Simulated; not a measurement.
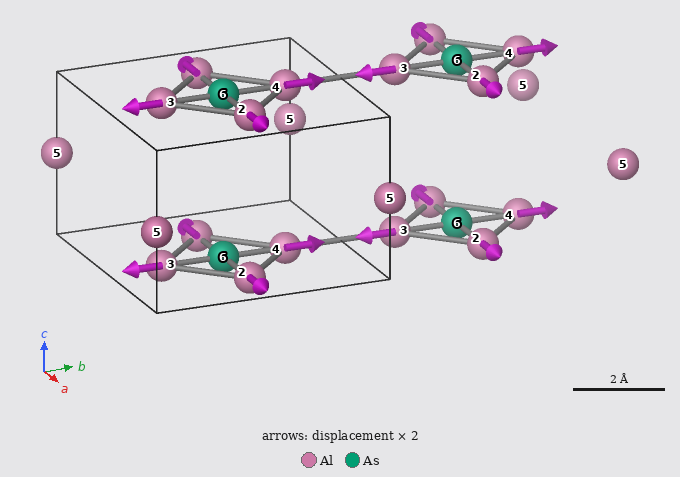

This is a relaxation of crystalline Al5As (a generated structure, set up in P4/mmm) (coarse preliminary run). The starting structure is drawn; purple arrows show the displacements (the part carried along by the change of the cell is left out), magnified 2 times.

A ball-and-stick model of the cell of the calculation, repeated 1 × 2 × 1 with one cell outlined, seen from a free direction.

Computed with an electronic-structure code, DFT PBE, scalar-relativistic, plane waves, PAW.

Input
```yaml
crystal:
  lattice:
    - [5.60557592, 0.0, 0.0]
    - [0.0, 5.60557592, 0.0]
    - [0.0, 0.0, 3.81811338]
  atoms:
    - { symbol: Al, position: [0.23494474, 0.5, 0.0] }
    - { symbol: Al, position: [0.76505526, 0.5, 0.0] }
    - { symbol: Al, position: [0.5, 0.23494474, 0.0] }
    - { symbol: Al, position: [0.5, 0.76505526, 0.0] }
    - { symbol: Al, position: [0.0, 0.0, 0.5] }
    - { symbol: As, position: [0.5, 0.5, 0.0] }
basis:
  ecutwfc: 420
kpoints:
  mp_grid: { grid: [4, 4, 4] }
hamiltonian:
  xc: pbe
scf:
  occupations: { method: gaussian, width: 0.1 }
  lower_state_search: "off"
output:
  forces: true
  stress: true
  eigenvalues: true
relax:
  adjacent_minimum: "off"
  f_tol: 0.04
  max_steps: 70
  cell: { stress_tol: 0.4 }
```

Command:
```bash
dft run input.yaml --threads 1 --pin off --max-ram 2560MiB --backend cpu --events-out ev --progress --plain --runs-dir out
```

Q: Which element moves most?

A: Aluminium: up to 0.48 Å, against 0.00 Å for arsenic.

Q: Describe the change and its energy.

A: Over 11 accepted moves (13 points after the start) the energy falls by 9687 meV per atom. Largest force component: 58 eV/Å at the start, 0.0087 eV/Å at the end. The pressure goes from 145.23 to 0.22 GPa. The SCF was repeated twice at an unchanged geometry on a basis and grid sized afresh for the cell, which shifted the energy by 52.1 meV per atom at most. The largest moves relative to the cell, 0.48 Å, are those of Al1, Al2, Al3 and Al4. Al2 goes along +a. As stays in place. The drawn cell changes as follows: a = b 5.606 → 7.392 Å (+31.9 %), c 3.818 → 2.816 Å (−26.2 %); the volume changes by +28.3 %. Among the contacts that change: Al1–Al3 2.101 → 3.450 Å, As6–As6 3.818 → 2.816 Å, Al1–As6 1.486 → 2.440 Å, Al1–Al2 2.634 → 2.513 Å. Near contacts open, among them: Al1–Al3 (2.10 → 3.45 Å), Al1–Al4 (2.10 → 3.45 Å), Al2–Al3 (2.10 → 3.45 Å), Al2–Al4 (2.10 → 3.45 Å). The space group stays P4/mmm (No. 123). The run took 58 s on 1 thread of Arm Neoverse V1, on a shared host, peak memory 0.38 GiB.

Limits of the set-up: the k-point mesh may be coarse for a cell with partly filled bands.
